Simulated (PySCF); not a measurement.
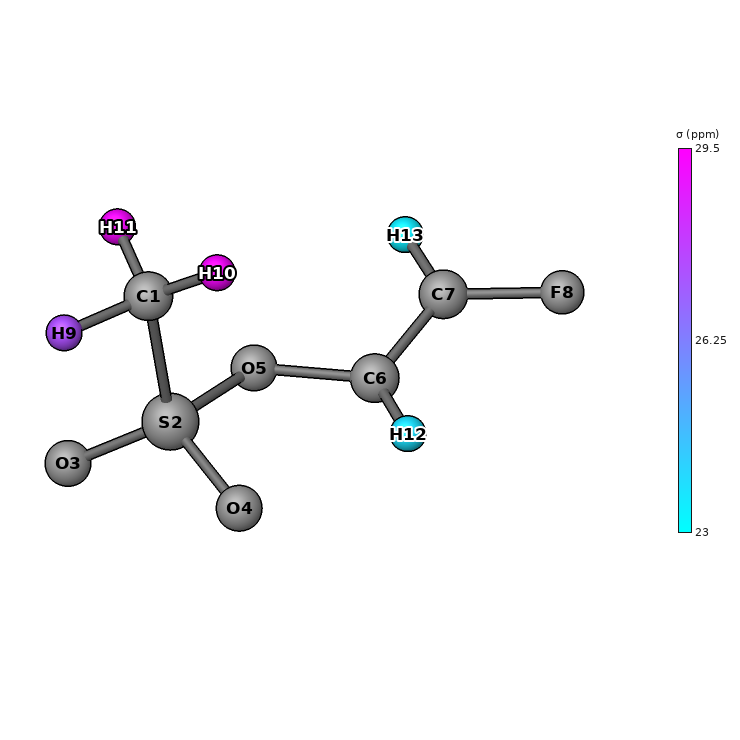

Atoms are coloured by their isotropic NMR shieldings (H only, the others grey). Geometry: a distorted geometry made from a computed GFN2-xTB structure, not a minimum. Level of theory: GIAO PBE0/pcSseg-1 NMR shielding, non-relativistic, gas phase (PySCF 2.14.0).

Give the isotropic NMR shieldings of the H atoms atom by atom.

```json
{"atom": "H9", "σ (ppm)": "27.44"}
{"atom": "H10", "σ (ppm)": "29.31"}
{"atom": "H11", "σ (ppm)": "29.26"}
{"atom": "H12", "σ (ppm)": "23.78"}
{"atom": "H13", "σ (ppm)": "23.48"}
```

Timing: the PBE0/pcSseg-1 NMR shielding run behind this (13 atoms in its input) took 59 s of wall time on one thread (processor not recorded).
